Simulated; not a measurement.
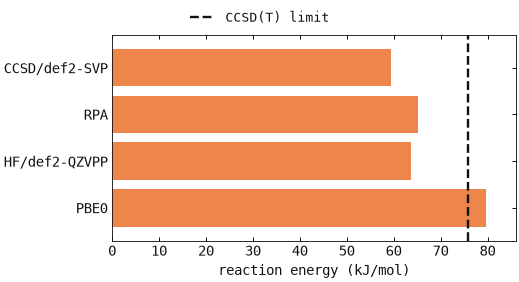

Electronic reaction energy of C₂H₅AlF₂ (C[CH2][Al]([F])[F]) + GaHOClF ([OH][Ga]([F])[Cl]) → C₂H₅ClFGaO (CC[O][Ga]([F])[Cl]) + AlHF₂ ([F][AlH][F]) (SMILES in brackets) at several levels (functionals in def2-TZVPP unless a basis is named), isolated molecules at PBE0-D4 triple-zeta geometries, minima by their frequencies, no zero-point or thermal terms. The line is frozen-core CCSD(T) at the basis limit (MP2 extrapolated from triple and quadruple zeta, plus CCSD(T) less MP2 in a smaller set). RPA holds a correlation term that converges slowly with the basis, so part of the distance to the limit is basis error. The distance of CCSD/def2-SVP to the limit includes basis error.

Q: What do zero-point energy and temperature add?

A: Zero-point change −3.9 kJ/mol; at 298.15 K and 1 bar the CCSD(T) limit plus thermal terms gives an enthalpy of reaction of 71.1 and a free energy of 76.1 kJ/mol (harmonic PBE0-D4 modes, ideal gas).

Q: What range do the values span, the line included?

A: From 59.5 kJ/mol (CCSD/def2-SVP) to 79.7 kJ/mol (PBE0).

Known limits of this run: no scalar relativity up to krypton; outer-core shells are correlated without core-valence functions, which makes the correlated values less sure; one conformer of each flexible molecule.
